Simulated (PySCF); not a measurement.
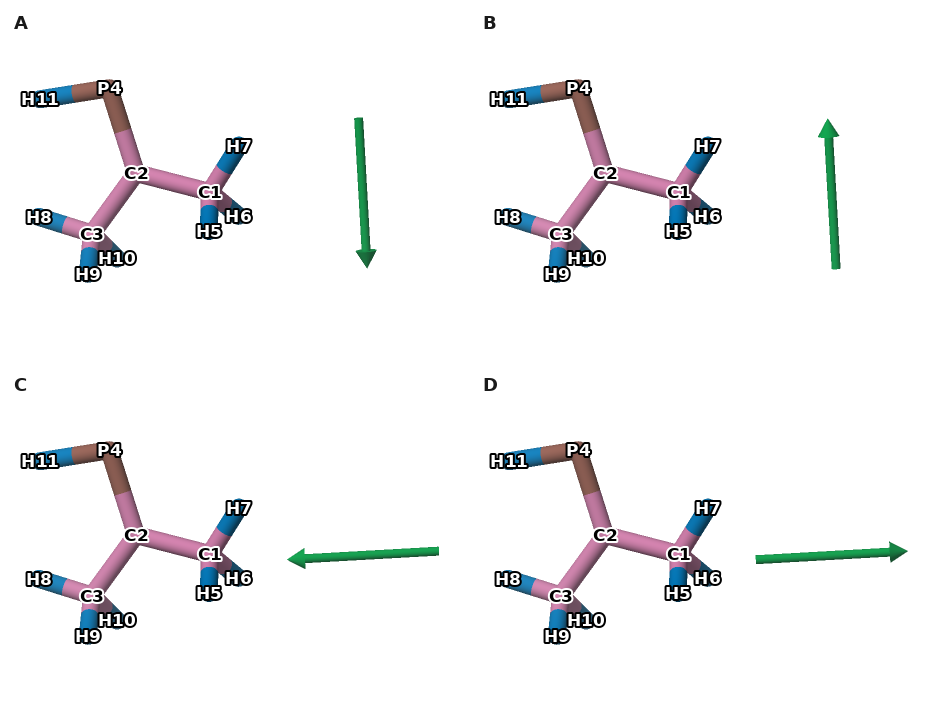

The same molecule four times, each with an arrow. The computed structure is the end point of a GFN2-xTB optimisation. No frequency run is at hand to confirm it as a minimum. Properties computed with B3LYP/pcJ-1, gas phase (PySCF 2.14.0).

### Which arrow points along the dipole moment, from the negative to the positive end?

A. The dipole moment is 1.78 D; it points from the side of P4 to the side of H9, H10 (the outermost atoms at the two ends).

The geometry is semi-empirical. Around P such bond lengths and angles can be off by a tenth of an ångström or more and by several degrees, and values that hang on the shape move with them.

Time and hardware: the B3LYP/pcJ-1 indirect spin-spin coupling run behind this (11 atoms in its input) needed 23 s (wall time) on one thread (processor not recorded).
